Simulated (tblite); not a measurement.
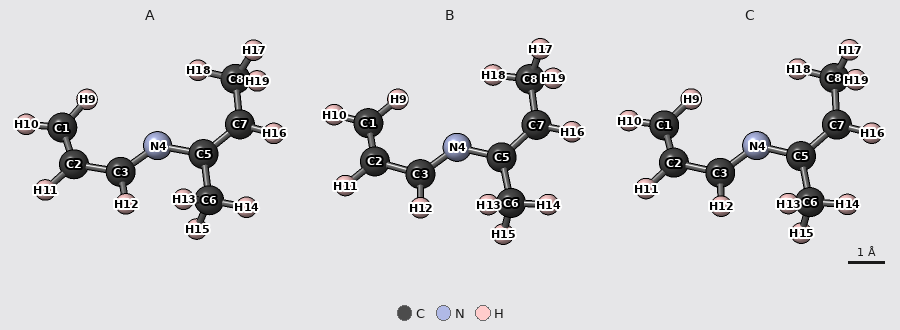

3 geometries from one relaxation of C7H11N, in shuffled order. A ball-and-stick model, seen at a tilt.

Level of theory: GFN2-xTB geometry optimisation, gas phase (tblite). 

Question: Order the frames from highest to lowest energy.

Answer: A, C, B. They are steps 0, 22, 59, at +9.05 kcal/mol, +0.56 kcal/mol relative to the last. After 59 geometry steps the energy has fallen by 9.05 kcal/mol. The largest move after the best rigid fit is that of H17, 0.37 Å. By element the largest moves are H 0.37 Å, C 0.21 Å, N 0.09 Å. Near-neighbour distances that change, for instance: N4–C5 1.426 → 1.375 Å, C8–H19 1.129 → 1.090 Å, C8–H17 1.123 → 1.090 Å, C5–C7 1.317 → 1.343 Å. Bond angles that change, for instance: N4–C3–H12 115.7° → 123.8°, H13–C6–H14 115.4° → 108.6°, N4–C5–C7 123.5° → 117.3°. Cost: 0.39 s on 1 thread of Arm Neoverse V1, with other jobs on the host.
